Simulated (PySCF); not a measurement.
C$_{5}$H$_{8}$ (SMILES C=C/C=C/C)

Input

```
{"job": {"xc": "wB97X-D", "basis": "pcSseg-2", "kind": "nmr", "pop": true}, "charge": 0, "multiplicity": 1}
C     -1.153940     0.344640     2.471317
C     -0.979381     0.577184     1.162658
C      0.161872     0.123158     0.387554
C      0.327533     0.365056    -0.923425
C      1.485852    -0.084450    -1.744501
H     -2.033466     0.710957     3.005559
H     -0.418558    -0.222631     3.049934
H     -1.739021     1.150504     0.616048
H      0.926426    -0.452587     0.925232
H     -0.448864     0.942030    -1.443370
H      2.210586    -0.657401    -1.147666
H      2.014008     0.774465    -2.193096
H      1.157128    -0.717908    -2.586095
```

Command:

```sh
OMP_NUM_THREADS=1 python ens_run.py task.json out
```

Geometry: PBE0-D3(BJ)/def2-SVP.

The calculation used wB97X-D/pcSseg-2, SCF density, gas phase, non-relativistic (PySCF 2.14.0).

What can the converged electron density and electron localisation function tell about the bonding?

C–C (1.34 Å): the density is about 2.3 e/Å³ at the midpoint; the ELF peaks at about 0.95 between the atoms (a multiple bond).
C–H (1.09 Å): ρ is about 2 e/Å³ halfway; the ELF climbs to about 1 towards the hydrogen, as it does in any bond to H (a covalent bond by its length).
C–C (1.45 Å): ρ is about 1.9 e/Å³ halfway; the ELF peaks at about 0.95 between the atoms (localised, covalent bonding).

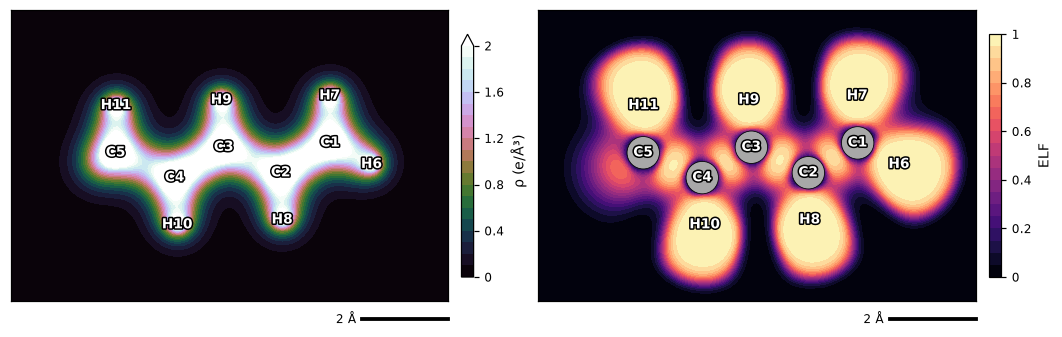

Computed electron density and electron localisation function on the plane of atoms C5, C4 and H10, in this order. Grey discs cover the atomic cores in the ELF map. 

Cost: the wB97X-D/pcSseg-2 NMR shielding run behind this (13 atoms in its input) took 48 s on one thread of Arm Neoverse V2, with a peak memory of 1.3 GiB. The host was shared, so the time is rough.
